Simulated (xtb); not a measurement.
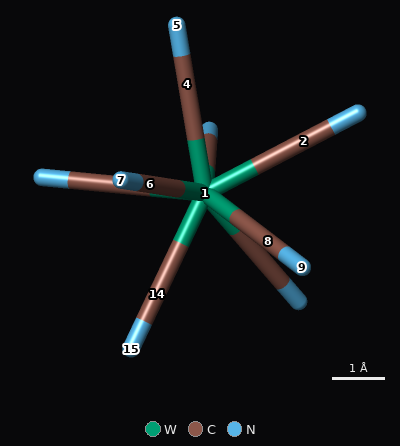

The input geometry (stick view, seen at a tilt; atoms are numbered from 1 in the order of the input). Sticks mark near contacts.

**Run report: C8N8W (charge −3), frequency calculation (part 1 of 2)**

System: C8N8W, charge −3, multiplicity 2.
Method: GFN2-xTB (xtb 6.7.1).

The geometry was optimised with GFN2-xTB.

## The input (struc.tmol)
```
$coord
      0.000018897261     -0.000000000000     -0.000018897261  w
      3.409254901437     -0.006141609905      2.266102876867  c
      5.242837262900     -0.009486425146      3.477266144663  n
      0.002570027529      3.402886524397      2.275778274626  c
      0.003892835817      5.233256351449      3.491873727606  n
     -3.412750894768     -0.002078698737      2.260811643719  c
     -5.248222982356     -0.003193637151      3.469159219588  n
     -0.006198301689     -3.411144627562      2.263362773987  c
     -0.009202966227     -5.245917516484      3.472787493747  n
      2.412008630950      2.410837000753     -2.264780068580  c
      3.709286718244      3.707737142822     -3.474847295223  n
     -2.408021308827      2.419586432710     -2.259488835431  c
     -3.703182902862      3.720795150343     -3.467099418112  n
     -2.408474843097     -2.402578897588     -2.277271158264  c
     -3.703900998789     -3.695019286003     -3.494065809911  n
      2.411536199419     -2.411309432284     -2.264609993229  c
      3.708511930533     -3.708171779831     -3.474941781529  n
$end
```

## File .CHRG
```
-3
```

## File .UHF
```
1
```

## File xtb.inp
```
$symmetry
   desy=0.001
$end
```

Run as:
```bash
xtb --hess -I xtb.inp --parallel 1 -- struc.tmol > out.txt 2> xtb.err
```

## What the program printed
```
* xtb version 6.7.1
   ID    Z sym.   atoms
    1   74 w      1
    2    6 c      2, 4, 6, 8, 10, 12, 14, 16
    3    7 n      3, 5, 7, 9, 11, 13, 15, 17

           -------------------------------------------------
          |                Calculation Setup                |
           -------------------------------------------------

          program call               : xtb --hess -I xtb.inp --parallel 1 -- struc.tmol
          coordinate file            : struc.tmol
          omp threads                :                     1

           -------------------------------------------------
          |                 G F N 2 - x T B                 |
           -------------------------------------------------

      * Hamiltonian:
        H0-scaling (s, p, d)           1.850000    2.230000    2.230000
        zeta-weighting                 0.500000
      * Dispersion:
        s8                             2.700000
        a1                             0.520000
        a2                             5.000000
        s9                             5.000000
      * Repulsion:
        kExp                           1.500000    1.000000
        rExp                           1.000000
      * Coulomb:
        alpha                          2.000000
        third order                    shell-resolved
        anisotropic                    true
        a3                             3.000000
        a5                             4.000000
        cn-shift                       1.200000
        cn-exp                         4.000000
        max-rad                        5.000000

          ...................................................
          :                      SETUP                      :
          :.................................................:
          :  # basis functions                  74          :
          :  # atomic orbitals                  73          :
          :  # shells                           35          :
          :  # electrons                        81          :
          :  max. iterations                   250          :
          :  Hamiltonian                  GFN2-xTB          :
          :  restarted?                      false          :
          :  GBSA solvation                  false          :
          :  PC potential                    false          :
          :  electronic temp.          300.0000000     K    :
          :  accuracy                    1.0000000          :
          :  -> integral cutoff          0.2500000E+02      :
          :  -> integral neglect         0.1000000E-07      :
          :  -> SCF convergence          0.1000000E-05 Eh   :
          :  -> wf. convergence          0.1000000E-03 e    :
          :  Broyden damping             0.4000000          :
          :  net charge                         -3          :
          :  unpaired electrons                  1          :
          ...................................................

 iter      E             dE          RMSdq      gap      omega  full diag
   1    -34.7831435 -0.347831E+02  0.155E+01    4.15       0.0  T
   2    -29.8255925  0.495755E+01  0.196E+01    0.02       1.0  T
   3    -41.9579728 -0.121324E+02  0.101E+01    0.54       1.0  T
   4    -43.3490380 -0.139107E+01  0.624E+00    1.31       1.0  T
   5    -43.0912963  0.257742E+00  0.510E+00    3.54       1.0  T
   6    -43.4872653 -0.395969E+00  0.591E+00    3.28       1.0  T
   7    -43.8995270 -0.412262E+00  0.206E+00    1.73       1.0  T
   8    -43.9023846 -0.285760E-02  0.162E+00    1.71       1.0  T
   9    -43.9690092 -0.666245E-01  0.492E-01    1.95       1.0  T
  10    -43.9721390 -0.312984E-02  0.307E-01    1.95       1.0  T
  11    -43.9723388 -0.199840E-03  0.234E-01    1.95       1.0  T
  12    -43.9726949 -0.356040E-03  0.661E-02    1.97       1.0  T
  13    -43.9727448 -0.499095E-04  0.730E-02    1.97       1.0  T
  14    -43.9727515 -0.666399E-05  0.196E-02    1.96       1.2  T
  15    -43.9727530 -0.157809E-05  0.162E-02    1.97       1.5  T
  16    -43.9727555 -0.245314E-05  0.951E-03    1.97       2.6  T
  17    -43.9727567 -0.120598E-05  0.713E-03    1.97       3.4  T
  18    -43.9727575 -0.848709E-06  0.478E-03    1.97       5.1  T
  19    -43.9727581 -0.594300E-06  0.129E-03    1.97      18.9  T
  20    -43.9727581 -0.493850E-08  0.496E-04    1.97      48.9  T
  21    -43.9727582 -0.717253E-08  0.369E-05    1.97     658.1  T

   *** convergence criteria satisfied after 21 iterations ***

         #    Occupation            Energy/Eh            Energy/eV
      -------------------------------------------------------------
         1        2.0000           -0.2991276              -8.1397
       ...           ...                  ...                  ...
        35        2.0000           -0.0058437              -0.1590
        36        2.0000           -0.0047408              -0.1290
        37        2.0000            0.0040891               0.1113
        38        2.0000            0.0041985               0.1142
        39        2.0000            0.0203278               0.5531
        40        2.0000            0.0203297               0.5532
        41        1.0000            0.0778462               2.1183 (HOMO)
        42                          0.1501715               4.0864 (LUMO)
        43                          0.1501773               4.0865
        44                          0.1742418               4.7414
        45                          0.1742433               4.7414
        46                          0.1811418               4.9291
       ...                                ...                  ...
        73                          1.9074329              51.9039
      -------------------------------------------------------------
                  HL-Gap            0.0723253 Eh            1.9681 eV
             Fermi-level            0.0817061 Eh            2.2233 eV

 SCC (total)                   0 d,  0 h,  0 min,  0.067 sec
 SCC setup                      ...        0 min,  0.000 sec (  0.258%)
 Dispersion                     ...        0 min,  0.000 sec (  0.303%)
 classical contributions        ...        0 min,  0.000 sec (  0.051%)
 integral evaluation            ...        0 min,  0.006 sec (  8.573%)
 iterations                     ...        0 min,  0.040 sec ( 59.460%)
 molecular gradient             ...        0 min,  0.020 sec ( 30.168%)
 printout                       ...        0 min,  0.001 sec (  1.142%)

         :::::::::::::::::::::::::::::::::::::::::::::::::::::
         ::                     SUMMARY                     ::
         :::::::::::::::::::::::::::::::::::::::::::::::::::::
         :: total energy             -43.211791993068 Eh    ::
         :: gradient norm              0.000066258702 Eh/a0 ::
         :: HOMO-LUMO gap              1.968071471876 eV    ::
         ::.................................................::
         :: SCC energy               -43.972422300731 Eh    ::
         :: -> isotropic ES            0.692374715270 Eh    ::
         :: -> anisotropic ES         -0.001736397961 Eh    ::
         :: -> anisotropic XC          0.090258964910 Eh    ::
         :: -> dispersion             -0.030482872308 Eh    ::
         :: repulsion energy           0.760630307662 Eh    ::
         :: add. restraining           0.000000000000 Eh    ::
         :: total charge              -3.000000000000 e     ::
         :::::::::::::::::::::::::::::::::::::::::::::::::::::

           -------------------------------------------------
          |                Numerical Hessian                |
           -------------------------------------------------
step length          :   0.00500
SCC accuracy         :   0.30000
Hessian scale factor :   1.00000
frozen atoms in %    :   0.00000    0
RMS gradient         :   0.00007
estimated CPU  time      0.10 min

writing file <hessian>.

 projected vibrational frequencies (cm⁻¹)
eigval :       -0.00    -0.00    -0.00     0.00     0.00     0.00
eigval :      -16.37   -16.09    67.85    75.98    76.07    88.53
eigval :       88.57    89.56    90.36    90.52    90.54    97.45
eigval :       97.70   251.30   251.37   256.29   256.44   262.39
eigval :      298.91   306.38   306.49   306.97   307.07   316.40
eigval :      316.50   330.90   333.12   353.41   353.64   365.58
eigval :      377.30   377.43   388.99   389.07   403.03   410.58
eigval :      410.78  2199.81  2199.98  2200.94  2201.00  2207.35
eigval :     2209.54  2209.70  2232.12
           -------------------------------------------------
          |                Property Printout                |
           -------------------------------------------------

    * Orbital Energies and Occupations

         #    Occupation            Energy/Eh            Energy/eV
      -------------------------------------------------------------
         1        2.0000           -0.2991278              -8.1397
       ...           ...                  ...                  ...
        29        2.0000           -0.0627094              -1.7064
        30        2.0000           -0.0626343              -1.7044
        31        2.0000           -0.0619971              -1.6870
        32        2.0000           -0.0587236              -1.5980
        33        2.0000           -0.0389117              -1.0588
        34        2.0000           -0.0058669              -0.1596
        35        2.0000           -0.0058437              -0.1590
        36        2.0000           -0.0047408              -0.1290
        37        2.0000            0.0040891               0.1113
        38        2.0000            0.0041984               0.1142
        39        2.0000            0.0203278               0.5531
        40        2.0000            0.0203297               0.5532
        41        1.0000            0.0778461               2.1183 (HOMO)
        42                          0.1501716               4.0864 (LUMO)
        43                          0.1501774               4.0865
        44                          0.1742418               4.7414
        45                          0.1742434               4.7414
        46                          0.1811419               4.9291
        47                          0.1811726               4.9300
        48                          0.1915499               5.2123
        49                          0.2064292               5.6172
        50                          0.2065180               5.6196
        51                          0.2154818               5.8636
        52                          0.2154830               5.8636
       ...                                ...                  ...
        73                          1.9074326              51.9039
      -------------------------------------------------------------
                  HL-Gap            0.0723255 Eh            1.9681 eV
             Fermi-level            0.0817060 Eh            2.2233 eV

     #   Z          covCN         q      C6AA      α(0)
     1  74 w        7.416     0.394   372.313    35.070
     2   6 c        1.840    -0.002    31.209     9.025
     3   7 n        0.912    -0.422    30.987     8.051
     4   6 c        1.840    -0.002    31.210     9.025
     5   7 n        0.912    -0.422    30.989     8.051
     6   6 c        1.840    -0.002    31.209     9.025
     7   7 n        0.912    -0.422    30.987     8.051
     8   6 c        1.840    -0.002    31.210     9.025
     9   7 n        0.912    -0.422    30.989     8.051
    10   6 c        1.840    -0.002    31.210     9.025
    11   7 n        0.912    -0.422    30.989     8.051
    12   6 c        1.840    -0.002    31.208     9.025
    13   7 n        0.912    -0.422    30.987     8.051
    14   6 c        1.840    -0.002    31.210     9.025
    15   7 n        0.912    -0.422    30.989     8.051
    16   6 c        1.840    -0.002    31.209     9.025
    17   7 n        0.912    -0.422    30.987     8.051
```

Cost: the xtb run behind this (17 atoms in its input) took 6.2 s (wall time) on one thread of Intel Xeon at 2.5 GHz (Skylake/Cascade Lake). The host was shared with other jobs, which can slow a run.
